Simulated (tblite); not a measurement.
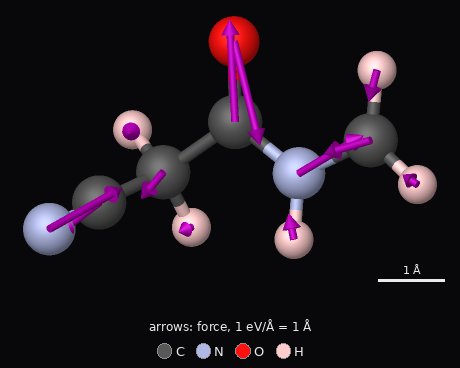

Starting geometry of C4H5N2O (multiplicity 2) with the computed forces as purple arrows. A ball-and-stick model, seen at a tilt.

The calculation used GFN2-xTB geometry optimisation, gas phase in tblite. 

**Is this structure relaxed? If not, where do the atoms go?**

It isn't relaxed: the largest force vector, on the O atom, is 1.66 eV/Å. The final displacements have little in common with the starting forces (cosine between the two patterns 0.14). An N atom moves most after the best rigid fit: 0.80 Å. Largest moves by element: N 0.80 Å, O 0.71 Å, H 0.65 Å, C 0.39 Å. Near-neighbour distances that change, for instance: C–N 1.385 → 1.352 Å, C–O 1.237 → 1.215 Å, C–C 1.456 → 1.435 Å, C–C 1.516 → 1.535 Å. Bond angles that change, for instance: C–N–H 120.3° → 118.1°. Groups turn about C–C by about 45°. After 78 geometry steps the energy has fallen by 14.0 kJ/mol. The run took 0.35 s on 1 thread of Arm Neoverse V1 (shared host).
